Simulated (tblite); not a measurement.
## C2H6NSSi: frequency calculation

- system: C2H6NSSi, multiplicity 2, SMILES CC(=S)[SiH]N
- method: GFN2-xTB, U-SCC (tblite 0.8.0)

The geometry was optimised with GFN2-xTB.

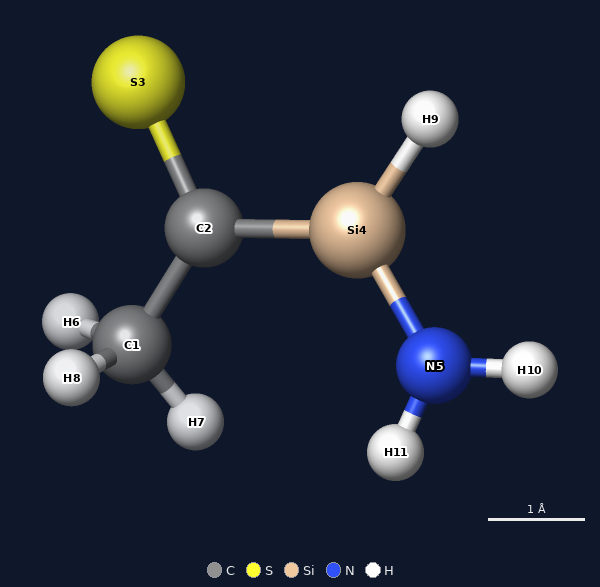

Fig. 1: The structure (ball-and-stick view, seen at a tilt; atoms are numbered from 1 in the order of the input).

Input file (job.py):
```python
# GFN2-xTB harmonic vibrations
import json
import numpy as np
from tblite.interface import Calculator
from tblite.interface import symbols_to_numbers
from ase.data import atomic_masses

symbols = list(map(str, np.loadtxt("start.xyz", skiprows=2, usecols=0, dtype=str, ndmin=1)))
numbers = np.array(symbols_to_numbers(symbols))
positions = np.loadtxt("start.xyz", skiprows=2, usecols=(1, 2, 3), ndmin=2) / 0.5291772

calc = Calculator("GFN2-xTB", numbers, positions, charge=0, uhf=1)
calc.set("verbosity", 0)
calc.set("accuracy", 0.01)
calc.add("spin-polarization", 1.0)
result = calc.singlepoint()
h = 0.005  # bohr
n = positions.size
H, D = np.zeros((n, n)), np.zeros((n, 3))
for a in range(n):
    g, d = [], []
    for sign in (1, -1):
        x = positions.ravel().copy()
        x[a] += sign * h
        calc.update(x.reshape(-1, 3))
        y = calc.singlepoint()
        g.append(y.get('gradient').ravel())
        d.append(y.get('dipole'))
    H[a], D[a] = (g[0] - g[1]) / (2 * h), (d[0] - d[1]) / (2 * h)
mass = np.repeat(atomic_masses[numbers], 3)
H = (H + H.T) / 2 / np.sqrt(np.outer(mass, mass))
# project out translations and rotations
com = positions - atomic_masses[numbers] @ positions / atomic_masses[numbers].sum()
T = [np.tile(v, len(numbers)) for v in np.eye(3)] + [np.cross(com, v).ravel() for v in np.eye(3)]
U, sv, _ = np.linalg.svd((np.array(T) * np.sqrt(mass)).T)
Q = U[:, (sv > 1e-3 * sv.max()).sum():]
w, V = np.linalg.eigh(Q.T @ H @ Q)
freq = np.sign(w) * np.sqrt(np.abs(w)) * 5140.487
inten = (((Q @ V).T / np.sqrt(mass)) @ D) ** 2
inten = inten.sum(axis=1) * 974.88
print(f"E = {result.get('energy'):.8f} Eh, max gradient {np.abs(result.get('gradient')).max():.2e} Eh/bohr")
print("mode   frequency/cm^-1   IR/(km/mol)")
for i, (v, s) in enumerate(zip(freq, inten), 1):
    print(f"{i:4d} {v:14.2f} {s:14.3f}")
zpe = freq[freq > 0].sum() / 2 / 219474.63
print(f"imaginary modes: {(freq < -10).sum()}, zero-point energy {zpe:.6f} Eh = {zpe * 27.211386:.4f} eV")
out = {k: np.asarray(result.get(k)).tolist() for k in ("energy", "gradient", "charges", "dipole", "orbital-energies", "orbital-occupations")}
out.update(symbols=symbols, positions=(positions * 0.529177210903).tolist(), frequencies=freq.tolist(), intensities=inten.tolist(), zpe=zpe)
json.dump(out, open("results.json", "w"))
```

File start.xyz:
```
11
start geometry
C     -0.284146    -1.489655     0.740048
C      0.010769    -0.056624     1.079595
S      0.226476     0.395064     2.700913
Si     0.232768     1.255028    -0.136754
N      0.232570     1.005110    -1.826354
H     -0.828444    -1.952346     1.561216
H     -0.871534    -1.575345    -0.173719
H      0.644173    -2.048420     0.603646
H      0.468405     2.644749     0.174101
H      0.000493     1.731703    -2.482416
H      0.168469     0.090737    -2.240276
```

Machine: 1 thread of Arm Neoverse V1, 24 GiB of memory available, shared host.

Command:
```bash
python job.py
```

What the program printed:
```
E = -15.18365419 Eh, max gradient 2.25e-05 Eh/bohr
mode   frequency/cm^-1   IR/(km/mol)
   1          47.82          1.477
   2          71.30          4.807
   3         109.51          2.288
   4         147.56         23.712
   5         224.47          6.385
   6         282.16         60.058
   7         286.61        144.410
   8         309.70         17.987
   9         378.42          1.850
  10         593.61         25.926
  11         630.84         32.024
  12         771.94        104.334
  13         863.87         61.320
  14         962.64        175.018
  15         996.31          8.669
  16        1110.78         12.550
  17        1209.36         27.000
  18        1392.18          1.945
  19        1467.47          4.488
  20        1479.68          5.424
  21        1488.41         69.869
  22        2440.29        165.361
  23        2964.51         21.177
  24        2995.24         23.145
  25        3027.17         11.844
  26        3474.64         21.144
  27        3521.21          6.474
imaginary modes: 0, zero-point energy 0.075744 Eh = 2.0611 eV
```

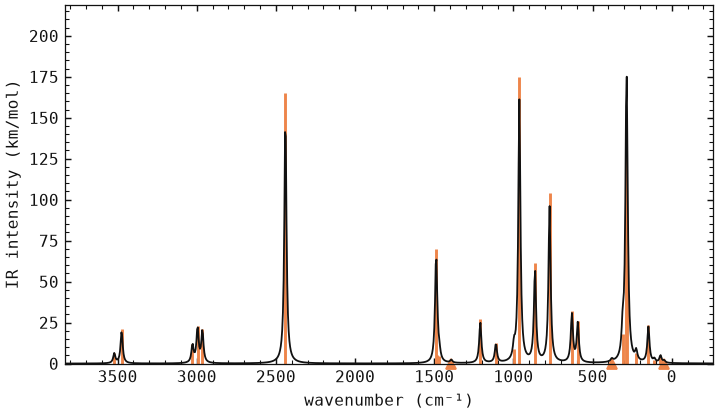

Fig. 2: Harmonic infrared spectrum, unscaled: sticks (degenerate modes added up, dark ones marked on the axis) with a Lorentzian envelope of 16 cm⁻¹ full width, scaled to the tallest stick. 27 modes from 48 to 3521 cm⁻¹, none imaginary. The strongest line is at 963 cm⁻¹ (175 km/mol).

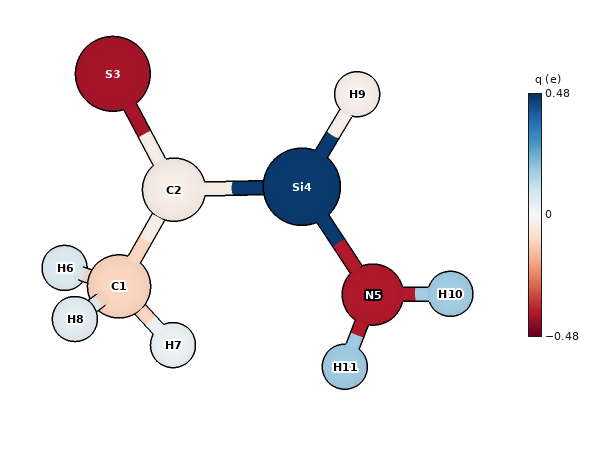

Fig. 3: Mulliken charges, as the colour of each atom (ball-and-stick view, seen at a tilt; atoms are numbered from 1 in the order of the input). By element: C −0.10 to −0.03, S −0.39, Si +0.46, N −0.38 and H −0.02 to +0.17 e.

Summary:

- outcome: converged
- total energy: −15.183654 hartree
- basis functions: 36
- largest force: 0.001 eV/Å
- zero-point energy: 0.075744 hartree
- dipole moment: 7.12 D
- wavenumbers, lowest and highest: 48 and 3521 cm⁻¹
- wall time: 0.83 s
- peak memory: 0.069 GiB
